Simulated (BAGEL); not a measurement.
# C2H6Cl2Si (dichlorodimethylsilane): PBE0/def2-SVP (density fitting with cc-pvqz-jkfit)

Aim: the energy change on altering one bond length of C2H6Cl2Si (dichlorodimethylsilane) at PBE0/def2-SVP (density fitting with cc-pvqz-jkfit), from 2 runs. 

Program for the calculation: BAGEL 1.2.2.

1 further run of the same task is left out (set aside as unsound or not needed).

### Step 1. The system as given

C2H6Cl2Si: 11 atoms, total charge 0, spin state singlet. As SMILES, `C[Si](C)(Cl)Cl`. The shape is that of a PBE0-D4/def2-TZVP optimisation.

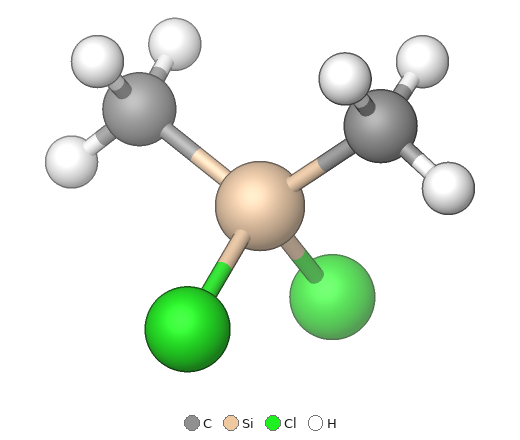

The structure, seen from a chosen angle (carbon grey, silicon light orange, chlorine green, hydrogen white).

### Step 2. A single-point energy at PBE0/def2-SVP (density fitting with cc-pvqz-jkfit)

File dft.json:

```json
{ "bagel": [

{
  "title": "molecule",
  "basis": "svp",
  "df_basis": "cc-pvqz-jkfit",
  "angstrom": true,
  "geometry": [
    { "atom": "C", "xyz": [      -1.474780,       0.260330,       0.569630 ] },
    { "atom": "Si", "xyz": [       0.049440,       0.400780,      -0.470390 ] },
    { "atom": "C", "xyz": [       1.413930,      -0.753620,       0.009340 ] },
    { "atom": "Cl", "xyz": [      -0.457830,       0.039560,      -2.432040 ] },
    { "atom": "Cl", "xyz": [       0.750400,       2.332220,      -0.351670 ] },
    { "atom": "H", "xyz": [      -1.240880,       0.476080,       1.614990 ] },
    { "atom": "H", "xyz": [      -2.234960,       0.966850,       0.231850 ] },
    { "atom": "H", "xyz": [      -1.886320,      -0.749770,       0.503510 ] },
    { "atom": "H", "xyz": [       1.724400,      -0.565080,       1.039920 ] },
    { "atom": "H", "xyz": [       2.278000,      -0.616910,      -0.643230 ] },
    { "atom": "H", "xyz": [       1.078600,      -1.790430,      -0.071900 ] }
  ]
},

{
  "title": "ks",
  "xc_func": "pbe0"
},

{
  "title": "print",
  "file": "orbitals.molden",
  "orbitals": true
}

]}
```

The run is started by

```console
$ BAGEL_NUM_THREADS=1 BAGEL dft.json > dft.out
```

The program printed:

```text
* using 1 threads per process

  ===============================================================
  ===============================================================

  *** Geometry ***

  { "atom" : "C", "xyz" : [     -2.786930,      0.491952,      1.076445 ] },
  { "atom" : "Si", "xyz" : [      0.093428,      0.757364,     -0.888908 ] },
  { "atom" : "C", "xyz" : [      2.671940,     -1.424135,      0.017650 ] },
  { "atom" : "Cl", "xyz" : [     -0.865173,      0.074758,     -4.595890 ] },
  { "atom" : "Cl", "xyz" : [      1.418050,      4.407257,     -0.664560 ] },
  { "atom" : "H", "xyz" : [     -2.344923,      0.899661,      3.051889 ] },
  { "atom" : "H", "xyz" : [     -4.223462,      1.827082,      0.438133 ] },
  { "atom" : "H", "xyz" : [     -3.564628,     -1.416860,      0.951496 ] },
  { "atom" : "H", "xyz" : [      3.258644,     -1.067846,      1.965164 ] },
  { "atom" : "H", "xyz" : [      4.304796,     -1.165791,     -1.215529 ] },
  { "atom" : "H", "xyz" : [      2.038259,     -3.383422,     -0.135871 ] },

  Number of auxiliary basis functions:      962

  Since a DF basis is specified, we compute 2- and 3-index integrals:
    o Being stored without compression. Storage requirement is 0.097 GB

  Number of basis functions:      112
  Number of electrons      :       66

    * METHOD: MOLECULE                             1.66

  *** Kohn-Sham DFT ***

    * Removing 23208 points whose weight is below 1.00e-10
    * Grid points: 140758

  === Nuclear Repulsion ===
   364.6542020153

       - DIIS with orbital gradients will be used.

  === KS iteration (pbe0 / svp) ===
      0      -1236.35072614          0.07597910           1.37
      1      -1149.09009414          0.17135272           1.25
      2      -1231.96632903          0.09201547           1.27
      3      -1241.33012112          0.10580920           1.26
      4      -1285.61504415          0.04122776           1.28
      5      -1288.04364315          0.02912998           1.26
      6      -1288.40887300          0.01895084           1.25
      7      -1288.60528878          0.01642296           1.35
      8      -1288.88085266          0.00292841           1.25
      9      -1288.89188194          0.00075040           1.26
     10      -1288.89229604          0.00023571           1.26
     11      -1288.89233003          0.00012492           1.30
     12      -1288.89234391          0.00002105           1.26
     13      -1288.89234424          0.00000933           1.26
     14      -1288.89234437          0.00000125           1.26
     15      -1288.89234438          0.00000032           1.33
     16      -1288.89234438          0.00000009           1.25
     17      -1288.89234438          0.00000002           1.28
     18      -1288.89234438          0.00000001           1.29
    * SCF iteration converged.

    * Permanent dipole moment:
           (    0.075957,     0.615604,    -0.722514) a.u.

    * METHOD: KS                                  25.79

    * METHOD: PRINT                                0.04

  ===============================================================
```

Run time: 28 s. Hardware: 1 thread of Intel Xeon Platinum 8259CL at 2.50GHz (Skylake/Cascade Lake), shared host; peak memory 0.79 GiB.

### Step 3. The distorted shape, same level

File calc.json:

```json
{ "bagel": [

{
  "title": "molecule",
  "basis": "svp",
  "df_basis": "cc-pvqz-jkfit",
  "angstrom": true,
  "geometry": [
    { "atom": "C", "xyz": [      -1.825262,      -0.705394,       0.510270 ] },
    { "atom": "Si", "xyz": [      -0.301042,      -0.564944,      -0.529750 ] },
    { "atom": "C", "xyz": [       1.063448,      -1.719344,      -0.050020 ] },
    { "atom": "Cl", "xyz": [      -0.808312,      -0.926164,      -2.491400 ] },
    { "atom": "Cl", "xyz": [       0.750400,       2.332220,      -0.351670 ] },
    { "atom": "H", "xyz": [      -1.591362,      -0.489644,       1.555630 ] },
    { "atom": "H", "xyz": [      -2.585442,       0.001126,       0.172490 ] },
    { "atom": "H", "xyz": [      -2.236802,      -1.715494,       0.444150 ] },
    { "atom": "H", "xyz": [       1.373918,      -1.530804,       0.980560 ] },
    { "atom": "H", "xyz": [       1.927518,      -1.582634,      -0.702590 ] },
    { "atom": "H", "xyz": [       0.728118,      -2.756154,      -0.131260 ] }
  ]
},

{ "title": "ks", "xc_func": "pbe0" },

{ "title": "print", "file": "orbitals.molden", "orbitals": true }

]}
```

The run is started by

```console
$ BAGEL_NUM_THREADS=1 BAGEL calc.json > calc.out
```

The program printed:

```text
* using 1 threads per process

  ===============================================================
  ===============================================================

  *** Geometry ***

  { "atom" : "C", "xyz" : [     -3.449245,     -1.333001,      0.964271 ] },
  { "atom" : "Si", "xyz" : [     -0.568887,     -1.067589,     -1.001082 ] },
  { "atom" : "C", "xyz" : [      2.009625,     -3.249089,     -0.094524 ] },
  { "atom" : "Cl", "xyz" : [     -1.527488,     -1.750196,     -4.708064 ] },
  { "atom" : "Cl", "xyz" : [      1.418050,      4.407257,     -0.664560 ] },
  { "atom" : "H", "xyz" : [     -3.007238,     -0.925293,      2.939715 ] },
  { "atom" : "H", "xyz" : [     -4.885777,      0.002128,      0.325959 ] },
  { "atom" : "H", "xyz" : [     -4.226943,     -3.241814,      0.839322 ] },
  { "atom" : "H", "xyz" : [      2.596329,     -2.892800,      1.852990 ] },
  { "atom" : "H", "xyz" : [      3.642481,     -2.990745,     -1.327703 ] },
  { "atom" : "H", "xyz" : [      1.375944,     -5.208376,     -0.248045 ] },

  Number of auxiliary basis functions:      962

  Since a DF basis is specified, we compute 2- and 3-index integrals:
    o Being stored without compression. Storage requirement is 0.097 GB

  Number of basis functions:      112
  Number of electrons      :       66

    * METHOD: MOLECULE                             1.67

  *** Kohn-Sham DFT ***

    * Removing 22033 points whose weight is below 1.00e-10
    * Grid points: 141933

  === Nuclear Repulsion ===
   324.3542158831

       - DIIS with orbital gradients will be used.

  === KS iteration (pbe0 / svp) ===
      0      -1233.44388876          0.08463814           1.33
      1      -1179.52942452          0.16900527           1.32
      2      -1218.95125918          0.10258513           1.33
      3      -1242.31949637          0.10792646           1.35
      4      -1278.76544969          0.05433335           1.33
      5      -1275.47927411          0.06412245           1.27
      6      -1286.49377872          0.03232877           1.27
      7      -1288.40781975          0.01400193           1.28
      8      -1288.68952324          0.00902839           1.43
      9      -1288.78372941          0.00307182           1.33
     10      -1288.79282986          0.00065199           1.40
     11      -1288.79352629          0.00012023           1.28
     12      -1288.79355157          0.00005046           1.30
     13      -1288.79355764          0.00001646           1.27
     14      -1288.79355810          0.00000543           1.32
     15      -1288.79355813          0.00000077           1.40
     16      -1288.79355813          0.00000041           1.35
     17      -1288.79355813          0.00000021           1.32
     18      -1288.79355813          0.00000008           1.30
     19      -1288.79355813          0.00000004           1.29
     20      -1288.79355813          0.00000001           1.27
     21      -1288.79355813          0.00000001           1.29
    * SCF iteration converged.

    * Permanent dipole moment:
           (    0.699995,     2.330812,    -0.609034) a.u.

    * METHOD: KS                                  30.53

    * METHOD: PRINT                                0.02

  ===============================================================
```

Run time: 33 s. Hardware: 1 thread of Intel Xeon Platinum 8259CL at 2.50GHz (Skylake/Cascade Lake), shared host; peak memory 0.8 GiB.

### Step 4. Outcome

At PBE0/def2-SVP (density fitting with cc-pvqz-jkfit):

| quantity | value |
| --- | --- |
| first shape: total energy | -1288.89234 Eh |
| first shape: dipole moment | 2.42 D |
| first shape: HOMO energy | -8.51 eV |
| first shape: LUMO energy | 1.44 eV |
| first shape: HOMO–LUMO gap | 9.95 eV |
| distorted shape: total energy | -1288.79356 Eh |
| distorted shape: dipole moment | 6.38 D |
| distorted shape: HOMO energy | -6.91 eV |
| distorted shape: LUMO energy | -3.02 eV |
| distorted shape: HOMO–LUMO gap | 3.89 eV |
| energy change with the Si2–Cl5 bond stretched from 2.058 to 3.087 Å | 2.688 eV |

What this shows: With the Si2–Cl5 bond stretched from 2.058 to 3.087 Å the energy rises by 2.69 eV (62 kcal/mol). The first shape isn't relaxed at this level, so the change isn't measured from a minimum. A restricted reference can't describe the breaking bond well at this length.
